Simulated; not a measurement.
# Layer-resolved density of states of Rb/Ir(111)

The density of states of Rb/Ir(111), projected onto the atoms of each layer (PBE, 7 × 7 k-points in the plane). Symbols along the top name the layers, the dashed line is the Fermi level. The brightest or darkest 1 % of values share one colour.

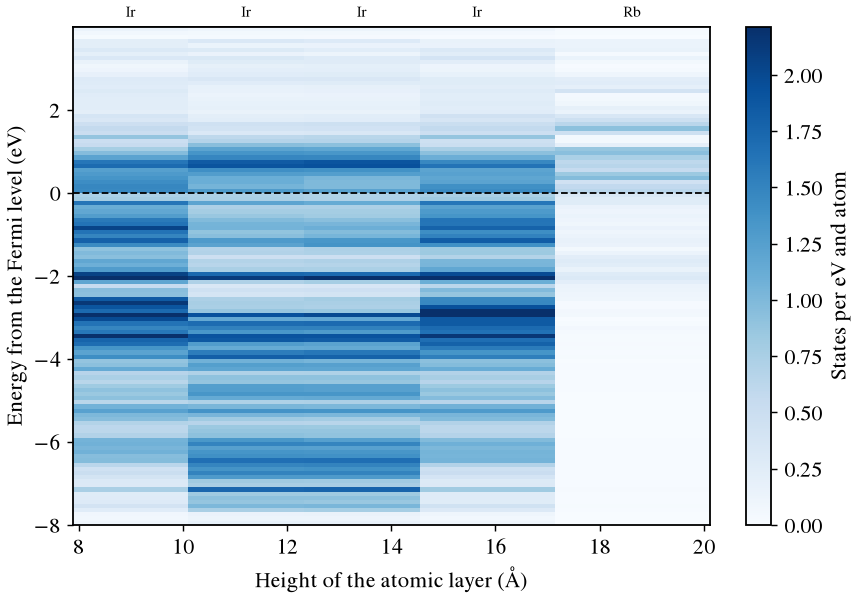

Within 1 eV of the Fermi level the Ir layers at 9.0 and 15.7 Å have the most states, 1.37 per eV and atom, and the Rb layer at 18.6 Å (one atom a cell, where full layers have four) the fewest, 0.44. There is one Rb atom to 25.5 Å² of surface. Rb sits on the upper face alone, in hcp hollows; whether it would rather sit elsewhere isn't told here. The lower face is bare. Spin–orbit coupling is left out.

Values given without a source come from calculations.

Run time: 4 min on 4 threads of Arm Neoverse V1, shared host (relaxation of atoms and DOS, PBE, RbIr16, 17 atoms, k-mesh 7×7×1, cutoff 420 eV).
